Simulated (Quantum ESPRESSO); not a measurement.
# BeS, zinc blende or diamond type, strained in the (001) plane: a series in biaxial strain in the plane, part 4 of 6

What law, if any, do the results for BeS, zinc blende or diamond type, strained in the (001) plane follow against biaxial strain in the plane?

Quantum ESPRESSO 7.5; plane-wave DFT, PBE, GBRV ultrasoft pseudopotentials.

So far. Step 2 (Variable-cell relaxation of the reference):  The last row is no step: it is a fresh SCF in the final cell with a new plane-wave basis, -0 meV from the row before. Step 3 (Relaxing cell and ions, -4 %):  The last row is no step: it is a fresh SCF in the final cell with a new plane-wave basis, -0 meV from the row before.

The structure was built from a prototype and need not be the compound's stable phase.

**6. Relaxing cell and ions, -3 %**

File m1.relax.in:

```
&control
  prefix = 'm1.relax'
  outdir = './out'
  pseudo_dir = './pseudo'
  nstep = 40
  forc_conv_thr = 0.001
  calculation = 'vc-relax'
/
&system
  ibrav = 0
  nat = 4
  ntyp = 2
  ecutwfc = 50
  ecutrho = 250
  occupations = 'fixed'
/
&electrons
  conv_thr = 1e-10
  mixing_beta = 0.6
  electron_maxstep = 120
/
&ions
/
&cell
  cell_dofree = 'z'
  press_conv_thr = 0.3
/
ATOMIC_SPECIES
  Be  9.0122  be_pbe_v1.4.uspp.F.UPF
  S   32.0600  s_pbe_v1.4.uspp.F.UPF
CELL_PARAMETERS angstrom
  3.34553892206000 0.00000000000000 0.00000000000000
  0.00000000000000 3.34553892206000 0.00000000000000
  0.00000000000000 0.00000000000000 4.87754395200000
ATOMIC_POSITIONS crystal
  Be  0.000000000000 0.000000000000 0.000000000000
  S   0.500000000000 0.000000000000 0.249999986900
  Be  0.500000000000 0.500000000000 0.500000000000
  S   0.000000000000 0.500000000000 0.750000013100
K_POINTS automatic
  8 8 6 0 0 0
```

On the command line:

```bash
$ OMP_NUM_THREADS=1 mpirun -n 4 pw.x -nk 4 -in m1.relax.in > m1.relax.out
```

Log:

```text
[banner, memory and clock lines left out]
Program PWSCF v.7.5 starts
[...]
Message from routine setup:
[...]
number of electrons       =        20.00
     number of Kohn-Sham states=           10
     kinetic-energy cutoff     =      50.0000  Ry
     charge density cutoff     =     250.0000  Ry
[...]
number of k points=    60
[...]
Dense  grid:    24663 G-vectors     FFT dimensions: (  32,  32,  48)
[...]
Starting wfcs are   18 randomized atomic wfcs
[...]
estimated scf accuracy    <       0.09297096 Ry
[...]
estimated scf accuracy    <       0.00800769 Ry
[...]
estimated scf accuracy    <       0.00046273 Ry
[...]
estimated scf accuracy    <       0.00002983 Ry
[...]
estimated scf accuracy    <       0.00011808 Ry
[...]
estimated scf accuracy    <       0.00000354 Ry
[...]
estimated scf accuracy    <       0.00000015 Ry
[...]
estimated scf accuracy    <       0.00000009 Ry
[...]
estimated scf accuracy    <       0.00000012 Ry
[...]
estimated scf accuracy    <       0.00000005 Ry
[...]
estimated scf accuracy    <       0.00000002 Ry
[...]
estimated scf accuracy    <          9.6E-09 Ry
[...]
estimated scf accuracy    <          1.3E-09 Ry
[...]
estimated scf accuracy    <          5.8E-10 Ry
[...]
estimated scf accuracy    <          1.5E-10 Ry
[...]
estimated scf accuracy    <          2.9E-09 Ry
[...]
estimated scf accuracy    <          1.4E-09 Ry
[...]
estimated scf accuracy    <          1.0E-09 Ry
[...]
estimated scf accuracy    <          2.9E-10 Ry
[...]
highest occupied level (ev):     6.0929
!    total energy              =    -104.99864685 Ry
     estimated scf accuracy    <          5.4E-11 Ry
[...]
one-electron contribution =     -32.14642302 Ry
     hartree contribution      =      15.71890256 Ry
     xc contribution           =     -27.24688362 Ry
     ewald contribution        =     -61.32424276 Ry
     convergence has been achieved in  20 iterations
[...]
Total force =     0.000001     Total SCF correction =     0.000006
[...]
estimated scf accuracy    <       0.00001392 Ry
[...]
estimated scf accuracy    <       0.00000108 Ry
[...]
estimated scf accuracy    <       0.00000010 Ry
[...]
estimated scf accuracy    <       0.00000002 Ry
[...]
estimated scf accuracy    <       0.00000001 Ry
[...]
estimated scf accuracy    <          1.8E-10 Ry
[...]
highest occupied level (ev):     6.0216
!    total energy              =    -104.99927641 Ry
     estimated scf accuracy    <          5.4E-11 Ry
[...]
one-electron contribution =     -32.33813966 Ry
     hartree contribution      =      15.75482544 Ry
     xc contribution           =     -27.23271013 Ry
     ewald contribution        =     -61.18325207 Ry
     convergence has been achieved in   7 iterations
[...]
Total force =     0.000001     Total SCF correction =     0.000000
[...]
estimated scf accuracy    <       0.00002617 Ry
[...]
estimated scf accuracy    <       0.00000303 Ry
[...]
estimated scf accuracy    <       0.00000023 Ry
[...]
estimated scf accuracy    <       0.00000002 Ry
[...]
estimated scf accuracy    <       0.00000004 Ry
[...]
estimated scf accuracy    <          8.4E-09 Ry
[...]
estimated scf accuracy    <          8.6E-10 Ry
[...]
estimated scf accuracy    <          5.4E-12 Ry
[...]
estimated scf accuracy    <          1.7E-11 Ry
[...]
estimated scf accuracy    <          6.5E-12 Ry
[...]
highest occupied level (ev):     5.9174
!    total energy              =    -104.99977442 Ry
     estimated scf accuracy    <          9.7E-13 Ry
[...]
one-electron contribution =     -32.61938048 Ry
     hartree contribution      =      15.80705574 Ry
     xc contribution           =     -27.21163295 Ry
     ewald contribution        =     -60.97581674 Ry
     convergence has been achieved in  11 iterations
[...]
Total force =     0.000000     Total SCF correction =     0.000000
[...]
estimated scf accuracy    <       0.00000638 Ry
[...]
estimated scf accuracy    <       0.00000048 Ry
[...]
estimated scf accuracy    <       0.00000005 Ry
[...]
estimated scf accuracy    <       0.00000001 Ry
[...]
estimated scf accuracy    <          8.5E-09 Ry
[...]
estimated scf accuracy    <          7.0E-11 Ry
[...]
estimated scf accuracy    <          4.4E-11 Ry
[...]
highest occupied level (ev):     5.8725
!    total energy              =    -104.99982676 Ry
     estimated scf accuracy    <          6.6E-13 Ry
[...]
one-electron contribution =     -32.74100664 Ry
     hartree contribution      =      15.82947966 Ry
     xc contribution           =     -27.20241939 Ry
     ewald contribution        =     -60.88588041 Ry
     convergence has been achieved in   8 iterations
[...]
Total force =     0.000000     Total SCF correction =     0.000000
[...]
number of electrons       =        20.00
     number of Kohn-Sham states=           10
     kinetic-energy cutoff     =      50.0000  Ry
     charge density cutoff     =     250.0000  Ry
[...]
number of k points=    60
[...]
Dense  grid:    25175 G-vectors     FFT dimensions: (  32,  32,  48)
[...]
Starting wfcs are   18 randomized atomic wfcs
[...]
estimated scf accuracy    <       0.09133461 Ry
[...]
estimated scf accuracy    <       0.00669127 Ry
[...]
estimated scf accuracy    <       0.00034336 Ry
[...]
estimated scf accuracy    <       0.00002710 Ry
[...]
estimated scf accuracy    <       0.00000224 Ry
[...]
estimated scf accuracy    <       0.00000072 Ry
[...]
estimated scf accuracy    <       0.00000004 Ry
[...]
estimated scf accuracy    <          2.5E-09 Ry
[...]
estimated scf accuracy    <          6.1E-11 Ry
[...]
estimated scf accuracy    <          2.2E-11 Ry
[...]
estimated scf accuracy    <          1.8E-12 Ry
[...]
highest occupied level (ev):     5.8725
!    total energy              =    -104.99982921 Ry
     estimated scf accuracy    <          3.3E-14 Ry
[...]
one-electron contribution =     -32.74101244 Ry
     hartree contribution      =      15.82949101 Ry
     xc contribution           =     -27.20242737 Ry
     ewald contribution        =     -60.88588040 Ry
     convergence has been achieved in  12 iterations
[...]
Total force =     0.000000     Total SCF correction =     0.000000
[...]
```

The job ended after 67 s (4 MPI ranks of Intel Xeon Platinum 8488C (Sapphire Rapids), shared host; peak memory 0.37 GiB; 4.4 min of CPU time).

The steps of the relaxation:

```
step  energy less that of the first step (eV)  largest force (eV/Å)  volume (Å³)
   1                                   0.0000                0.0000        54.59
   2                                  -0.0086                0.0000        54.98
   3                                  -0.0153                0.0000        55.57
   4                                  -0.0161                0.0000        55.82
   5                                  -0.0161                0.0000        55.82
```

```
conventional cell, symmetrised  before  after  change
                         a (Å)   3.346  3.346  -0.0 %
                         b (Å)   3.346  3.346  -0.0 %
                         c (Å)   4.878  4.988  +2.3 %
              volume (Å³/atom)   13.65  13.96  +2.3 %
```

Final coordinates:

```xyz
4
Lattice="3.3455 0.0000 0.0000 0.0000 3.3455 0.0000 0.0000 0.0000 4.9876" Properties=species:S:1:pos:R:3 pbc="T T T"
Be    0.0000    0.0000    0.0000
S     1.6728    0.0000    1.2469
Be    1.6728    1.6728    2.4938
S     0.0000    1.6728    3.7407
```

 The last row is no step: it is a fresh SCF in the final cell with a new plane-wave basis, -0 meV from the row before.

Read from the output:

```
free energy                    : -1428.5955 eV
valence top, on the run's zero : 5.872 eV
```

**7. SCF with pw.x, -3 %**

File m1.scf.in:

```
&control
  prefix = 'm1.scf'
  outdir = './out'
  pseudo_dir = './pseudo'
  calculation = 'scf'
  tprnfor = .true.
/
&system
  ibrav = 0
  nat = 4
  ntyp = 2
  ecutwfc = 40
  ecutrho = 200
  occupations = 'fixed'
  nbnd = 14
/
&electrons
  conv_thr = 1e-09
  mixing_beta = 0.6
  electron_maxstep = 120
/
ATOMIC_SPECIES
  Be  9.0122  be_pbe_v1.4.uspp.F.UPF
  S   32.0600  s_pbe_v1.4.uspp.F.UPF
CELL_PARAMETERS angstrom
  3.34553892200000 0.00000000000000 0.00000000000000
  0.00000000000000 3.34553892200000 0.00000000000000
  0.00000000000000 0.00000000000000 4.98755910400000
ATOMIC_POSITIONS crystal
  Be  0.000000000000 0.000000000000 0.000000000000
  S   0.500000000000 0.000000000000 0.250000018000
  Be  0.500000000000 0.500000000000 0.500000000000
  S   0.000000000000 0.500000000000 0.749999982000
K_POINTS automatic
  8 8 6 0 0 0
```

On the command line:

```bash
$ OMP_NUM_THREADS=1 mpirun -n 4 pw.x -nk 4 -in m1.scf.in > m1.scf.out
```

Log:

```text
[banner, memory and clock lines left out]
Program PWSCF v.7.5 starts
[...]
Message from routine setup:
[...]
number of electrons       =        20.00
     number of Kohn-Sham states=           14
     kinetic-energy cutoff     =      40.0000  Ry
     charge density cutoff     =     200.0000  Ry
[...]
number of k points=    60
[...]
Dense  grid:    18059 G-vectors     FFT dimensions: (  30,  30,  45)
[...]
Starting wfcs are   18 randomized atomic wfcs
[...]
estimated scf accuracy    <       0.08981008 Ry
[...]
estimated scf accuracy    <       0.00723313 Ry
[...]
estimated scf accuracy    <       0.00030887 Ry
[...]
estimated scf accuracy    <       0.00001600 Ry
[...]
estimated scf accuracy    <       0.00000184 Ry
[...]
estimated scf accuracy    <       0.00000004 Ry
[...]
estimated scf accuracy    <          1.0E-09 Ry
[...]
highest occupied, lowest unoccupied level (ev):     5.8727    8.6962
!    total energy              =    -104.99930399 Ry
     estimated scf accuracy    <          4.8E-11 Ry
[...]
one-electron contribution =     -32.73933765 Ry
     hartree contribution      =      15.82710702 Ry
     xc contribution           =     -27.20119294 Ry
     ewald contribution        =     -60.88588042 Ry
     convergence has been achieved in   8 iterations
[...]
Total force =     0.000007     Total SCF correction =     0.000010
[...]
```

Run time: 11 s. Hardware: 4 MPI ranks; peak memory 0.31 GiB.

This step gave:

| Quantity | Value |
| --- | --- |
| free energy | -1428.5883 eV |
| valence top, on the run's zero | 5.873 eV |
| conduction bottom, on the run's zero | 8.696 eV |
| gap by band count | 2.823 eV |

**8. Complex band structure, -3 %**

File m1.cbs.in:

```
&inputcond
  outdir = './out'
  prefixl = 'm1.scf'
  band_file = 'm1.cbs'
  ikind = 0
  ewind = 4.0
  epsproj = 1e-05
  nz1 = 7
  energy0 = 4.95
  denergy = -0.15
/
3
  0.00000000 0.00000000 1.00000000
  0.50000000 0.00000000 1.00000000
  0.50000000 0.50000000 1.00000000
41
```

On the command line:

```bash
$ OMP_NUM_THREADS=1 mpirun -n 4 pwcond.x -in m1.cbs.in > m1.cbs.out
```

Log:

```text
[banner, memory and clock lines left out]
Program PWCOND v.7.5 starts
[citation notice left out]

[...]
./out/m1.scf.save/

     IMPORTANT: XC functional enforced from input :
     Exchange-correlation= PBE
                           (   1   4   3   4   0   0   0)
     Any further DFT definition will be discarded
     Please, verify this is what you really want

     Reading collected, re-writing distributed wavefunctions

===== INPUT FILE containing the left lead =====

     GEOMETRY:

     lattice parameter (alat)  =       6.3222  a.u.
[...]
-0.4017961  -0.0000000   4.8000000
 Left moving states:
   k1(2pi/a)   k2(2pi/a)   E-Ef (eV)
   0.4017875  -0.0000000   4.8000000
[... further energies and points left out ...]
---  E-Ef =   -0.9000000  k =    0.5000000   0.5000000
---  ie =         40  ik =          3
 Nchannels of the left tip =            0
 Right moving states:
   k1(2pi/a)   k2(2pi/a)   E-Ef (eV)
 Left moving states:
   k1(2pi/a)   k2(2pi/a)   E-Ef (eV)

---  E-Ef =   -1.0500000  k =    0.5000000   0.5000000
---  ie =         41  ik =          3
 Nchannels of the left tip =            0
 Right moving states:
   k1(2pi/a)   k2(2pi/a)   E-Ef (eV)
 Left moving states:
   k1(2pi/a)   k2(2pi/a)   E-Ef (eV)

[...]
```

It took 98 s on 4 MPI ranks; peak memory 0.28 GiB; 6.5 min of CPU time.

K across = (0, 0) in the cell's reciprocal vectors; values within 0.0025 1/Å of each other count once, columns are sorted by size at each energy, a dash where no further value was kept. Table of Im kz of the slowest decaying states by energy, zero at the highest filled level of the SCF mesh:

```
energy (eV)  decay 1 (Å⁻¹)  decay 2 (Å⁻¹)  decay 3 (Å⁻¹)
      -1.05          0.909           1.86           1.98
      -0.75          0.878           1.84           1.96
      -0.30          0.042          0.828            1.8
       0.00           0.01          0.162          0.794
       0.30          0.199          0.218          0.759
       0.75          0.273          0.292          0.702
       1.05          0.298          0.328          0.662
       1.35          0.318          0.354          0.618
       1.80          0.338          0.378          0.546
       2.10          0.347          0.386          0.491
       2.55          0.354          0.389           1.12
       2.85            0.3          0.355          0.386
       3.15          0.157          0.353          0.378
       3.60          0.345          0.359          0.823
       3.90          0.336           0.34          0.722
       4.20          0.316          0.324          0.611
       4.65          0.268          0.301          0.415
       4.95          0.223          0.238          0.282
```

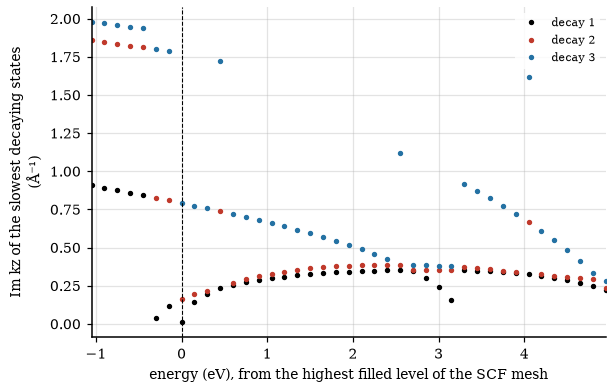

Im kz of the slowest decaying states against energy.

(Part 4 of 6 ends here.)

[Logs are printed without paths, hosts, clocks, repeated set-up lines and the standing remarks that a program may print on its own settings, such as how far it seeks lower states.]

[Hosts, paths, dates, database ids (printed as entryN), source tags and the programs' standing remarks are cut or masked in the printed files.]

[Maps of the electrostatic potential energy from the unnamed code leave out the sawtooth potential of an applied field or a dipole correction, so their vacuum need not be flat; planar profiles and work functions include it.]
